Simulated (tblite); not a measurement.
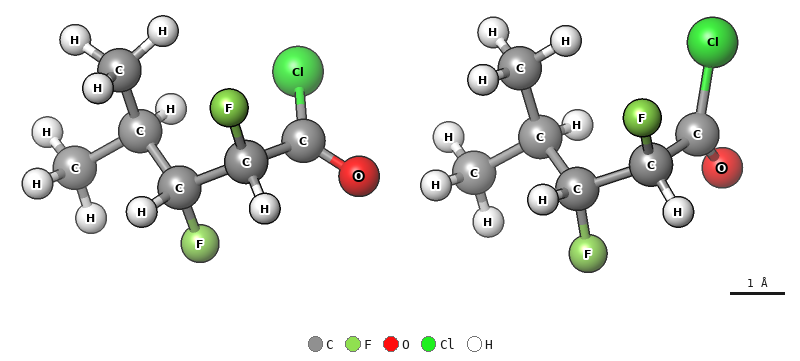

Two geometries of C$_{6}$H$_{9}$ClF$_{2}$O, drawn at one scale. One is the start of a relaxation, the other its converged end. A ball-and-stick model, seen at a tilt.

Theory: tblite 0.8.0, GFN2-xTB geometry optimisation, gas phase. 

**Which of the two is the end point?**

The right one is the relaxed one. The Cl atom moves most after the best rigid fit: 1.32 Å. Largest moves by element: Cl 1.32 Å, O 1.27 Å, H 0.51 Å, F 0.49 Å, C 0.21 Å. Among the contacts that change: C–O 1.237 → 1.184 Å, C–H 1.138 → 1.087 Å, C–C 1.508 → 1.548 Å, C–C 1.503 → 1.534 Å. Bond angles that change, for instance: C–C–Cl 125.4° → 113.6°, C–C–O 116.2° → 125.1°, C–C–H 113.6° → 108.2°. Groups turn about C–C by about 50°, C–C by about 20°. After 102 geometry steps the energy has fallen by 15.5 kcal/mol.

Run time: the GFN2-xTB geometry optimisation behind this (19 atoms in its input) needed 1.4 s (wall time) on one thread of Arm Neoverse N1, with a peak memory of 0.18 GiB. The host was shared, so the time is rough.
